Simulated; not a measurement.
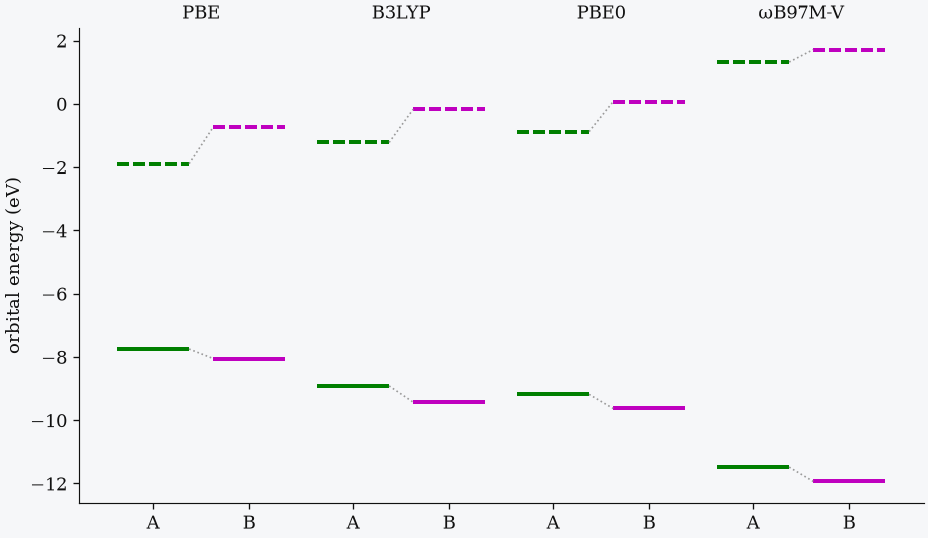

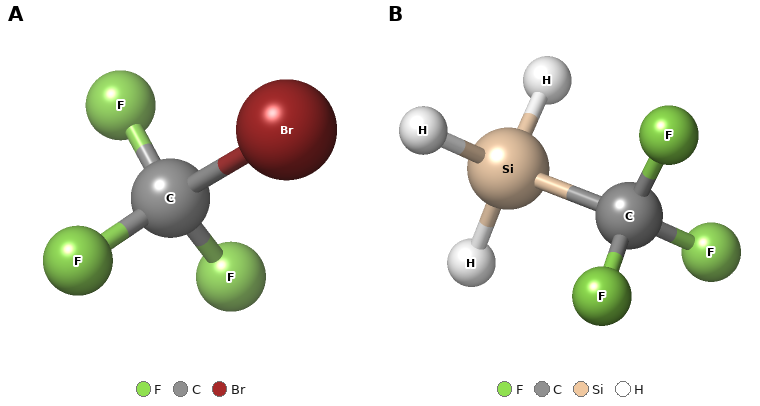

One change: A, CBrF₃ (SMILES FC(F)(F)Br), becomes B, CH₃F₃Si (SMILES FC(F)(F)[SiH3]). Br on C is replaced by SiH₃. HOMO (solid) and LUMO (dashed) computed in def2-TZVPP at PBE0-D4/def2-TZVP geometries, both minima by their frequencies, gas phase. Empty levels above zero depend strongly on the basis.

### What does the change do to HOMO and LUMO?

PBE: the HOMO falls by 0.30 eV, the LUMO rises by 1.15 eV, and the separation goes from 5.86 to 7.31 eV. B3LYP: the HOMO falls by 0.51 eV, the LUMO rises by 1.05 eV, and the separation goes from 7.70 to 9.26 eV. PBE0: the HOMO falls by 0.45 eV, the LUMO rises by 0.95 eV, and the separation goes from 8.31 to 9.70 eV. ωB97M-V: the HOMO falls by 0.45 eV, the LUMO rises by 0.39 eV, and the separation goes from 12.80 to 13.65 eV.

### Do the functionals agree on the effect?

They agree on the direction for both levels; the HOMO shift lies between −0.51 and −0.30 eV and the LUMO shift between 0.39 and 1.15 eV, while the separations themselves differ by up to 6.9 eV between functionals.
